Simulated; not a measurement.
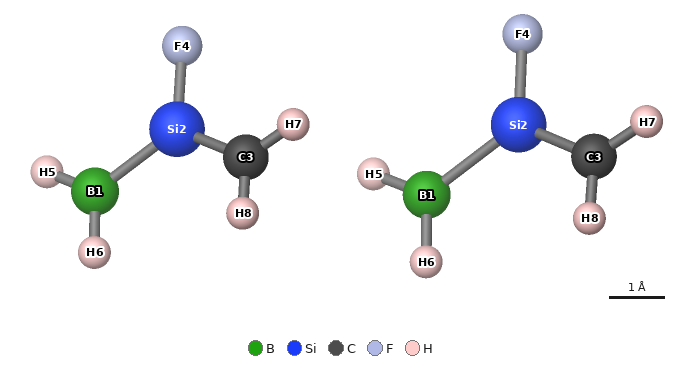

Two geometries of CH₄BFSi, drawn at one scale. One is the start of a relaxation, the other its converged end. A ball-and-stick model, seen at a tilt.

The calculation used RKS PBE-D4/def2-SVP. Settings: force threshold 0.03 eV/Å; at most 250 steps.

Q: Which geometry has the lower energy?

A: The left one is the relaxed one. After 4 geometry steps the energy has fallen by 37.3 kcal/mol. Largest force component: 2.5 eV/Å at the start, 0.019 eV/Å at the end. H5 moves most after the best rigid fit: 0.29 Å. By element the largest moves are H 0.29 Å, F 0.23 Å, B 0.18 Å, C 0.18 Å, Si 0.09 Å. Near-neighbour distances that change, for instance: B1–Si2 2.193 → 1.954 Å, Si2–C3 1.913 → 1.736 Å, Si2–F4 1.788 → 1.640 Å, B1–H5 1.334 → 1.212 Å. The run took 6.5 s on 2 threads of Arm Neoverse V2, with other jobs on the host.
